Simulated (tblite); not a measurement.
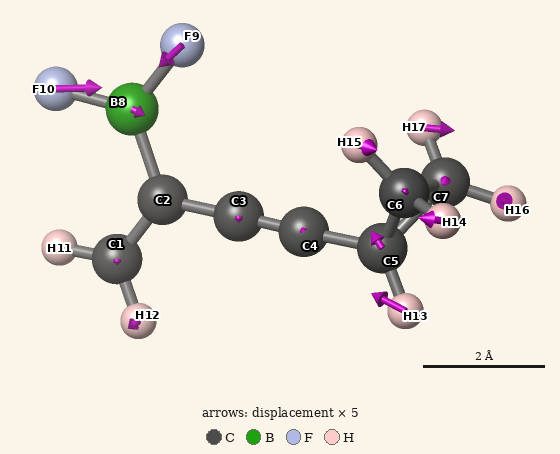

This is a relaxation of C7H7BF2. The starting structure is drawn; purple arrows show the displacements, magnified 5 times. The two geometries are superimposed by the best rigid fit.

The picture is a ball-and-stick view, seen at a tilt.

Level of theory: tblite, GFN2-xTB geometry optimisation, gas phase. 

> Describe the change and its energy.

Over 31 geometry steps the energy falls by 18.8 kcal/mol. The largest move after the best rigid fit is that of F10, 0.17 Å. Largest moves by element: F 0.17 Å, H 0.14 Å, C 0.07 Å, B 0.05 Å. Near-neighbour distances that change, for instance: B8–F9 1.449 → 1.319 Å, B8–F10 1.436 → 1.321 Å, C4–C5 1.464 → 1.423 Å, C6–H15 1.115 → 1.079 Å. Among the angles between lasting bonds that change: H14–C6–H15 122.2° → 114.2°, C4–C5–H13 120.2° → 114.4°, C6–C7–H16 113.3° → 119.0°.

The GFN2-xTB geometry optimisation behind this (17 atoms in its input) needed 0.18 s of wall time on one thread of Arm Neoverse V2, with a peak memory of 0.18 GiB. The host was shared with other jobs.
